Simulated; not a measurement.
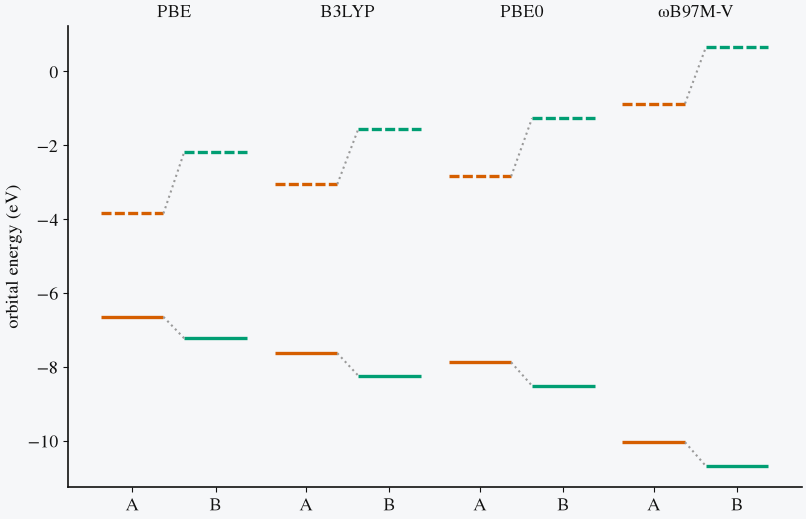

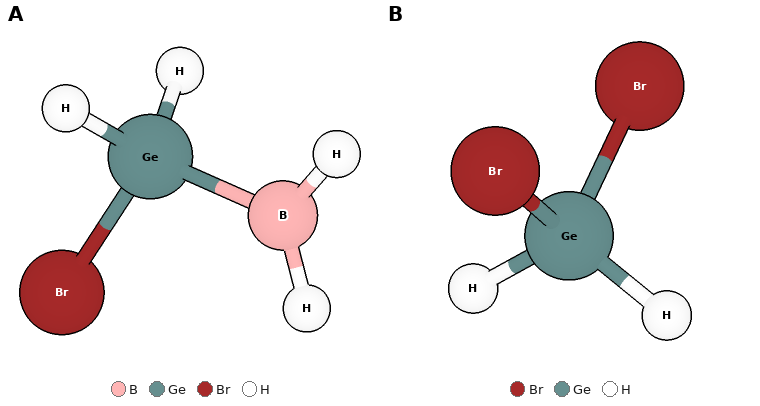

One change: A, BGeH₄Br (SMILES [BH2][GeH2][Br]), becomes B, GeH₂Br₂ (SMILES [Br][GeH2][Br]). BH₂ on Ge is replaced by Br. HOMO (solid) and LUMO (dashed) computed in def2-TZVPP at PBE0-D4/def2-TZVP geometries, both minima by their frequencies, gas phase. Empty levels above zero depend strongly on the basis.

What does the change do to HOMO and LUMO?

PBE: the HOMO falls by 0.58 eV, the LUMO rises by 1.67 eV, and the separation goes from 2.80 to 5.06 eV. B3LYP: the HOMO falls by 0.61 eV, the LUMO rises by 1.49 eV, and the separation goes from 4.58 to 6.67 eV. PBE0: the HOMO falls by 0.64 eV, the LUMO rises by 1.57 eV, and the separation goes from 5.04 to 7.25 eV. ωB97M-V: the HOMO falls by 0.65 eV, the LUMO rises by 1.53 eV, and the separation goes from 9.17 to 11.35 eV.

Do the functionals agree on the effect?

They agree on the direction for both levels; the HOMO shift lies between −0.65 and −0.58 eV and the LUMO shift between 1.49 and 1.67 eV, while the separations themselves differ by up to 6.4 eV between functionals.
